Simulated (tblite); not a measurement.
## Frequency calculation of C$_{6}$H$_{8}$N

- system: C$_{6}$H$_{8}$N, multiplicity 2
- method: GFN2-xTB harmonic vibrations, gas phase (tblite 0.8.0)

It belongs to a series of runs on one base structure; here: H removed from sp2 C.

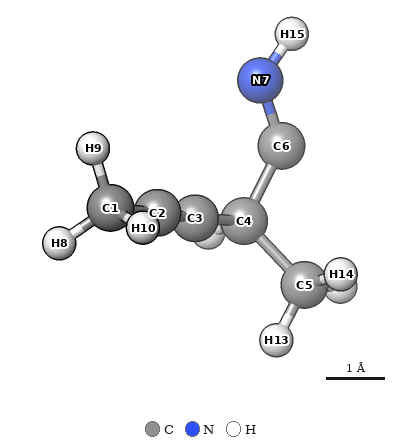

Figure 1. The input geometry (ball-and-stick view, seen at a tilt; atoms are numbered from 1 in the order of the input). Bond lengths as drawn: C–C 1.20 to 1.54 Å, C–H 1.09 to 1.10 Å, C–N 1.24 Å and H–N 1.01 Å.

The input:
```
{"job": {"kind": "ir", "xc": "GFN2-xTB", "basis": "xTB"}, "charge": 0, "multiplicity": 2}
C      2.808693    -0.532365     0.448162
C      1.389710    -0.313128     0.269094
C      0.207201    -0.153854     0.147684
C     -1.208924     0.100924    -0.070215
C     -1.826305    -0.976918    -0.972311
C     -1.440366     1.452960    -0.637071
N     -0.754360     2.476375    -0.541371
H      2.986891    -1.135064     1.338883
H      3.318536     0.424280     0.561112
H      3.218701    -1.051136    -0.418340
H     -1.726925     0.093566     0.899748
H     -2.885736    -0.780456    -1.121266
H     -1.707359    -1.958032    -0.518334
H     -1.330226    -0.981409    -1.940409
H     -1.053946     3.342249    -0.972932
```

The first line tells a small driver script what to run in tblite; the rest is the geometry in Å.

Command:
```bash
OMP_NUM_THREADS=1 python <driver script> task.json out
```

Log:
```
mode    cm-1     km/mol
  1      20.7      0.00
  2      57.2      2.02
  3      90.0      1.75
  4     137.0      3.24
  5     201.0      0.55
  6     227.3      2.71
  7     267.5      1.15
  8     289.9      1.19
  9     376.9      6.04
 10     461.0      7.96
 11     508.9     31.45
 12     667.6     30.89
 13     763.6     12.87
 14     864.4     45.48
 15    1001.7      7.05
 16    1022.3      3.93
 17    1028.8      5.22
 18    1046.4     31.44
 19    1088.4      8.82
 20    1114.1     26.52
 21    1174.3     17.03
 22    1222.2      0.64
 23    1267.5      0.95
 24    1389.3      1.19
 25    1401.2      0.91
 26    1457.7      4.93
 27    1458.4      4.99
 28    1487.9      2.90
 29    1498.2      3.00
 30    1871.4    159.19
 31    2397.3      7.63
 32    2871.6     25.82
 33    2997.7     28.20
 34    3000.1     24.48
 35    3007.5     33.86
 36    3035.1     38.76
 37    3038.1     32.86
 38    3043.0     21.93
 39    3339.3      7.81
```

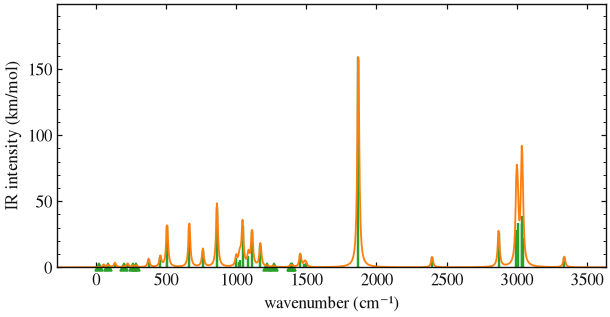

Figure 2. Harmonic infrared spectrum, unscaled: sticks (degenerate modes added up, dark ones marked on the axis) with a Lorentzian envelope of 16 cm⁻¹ full width, scaled to the tallest stick. 39 modes from 21 to 3339 cm⁻¹, none imaginary. The strongest line is at 1871 cm⁻¹ (159 km/mol).

Summary:

| quantity | value |
| --- | --- |
| outcome | converged |
| total energy | −535.4949 eV |
| zero-point energy | 74.6130 kcal/mol |
| hardware | 1 CPU thread, shared host |
| peak memory | 0.18 GiB |

The GFN2-xTB harmonic vibrations run behind this (15 atoms in its input) needed 0.29 s on one thread of Arm Neoverse V2. The machine was shared with other jobs.
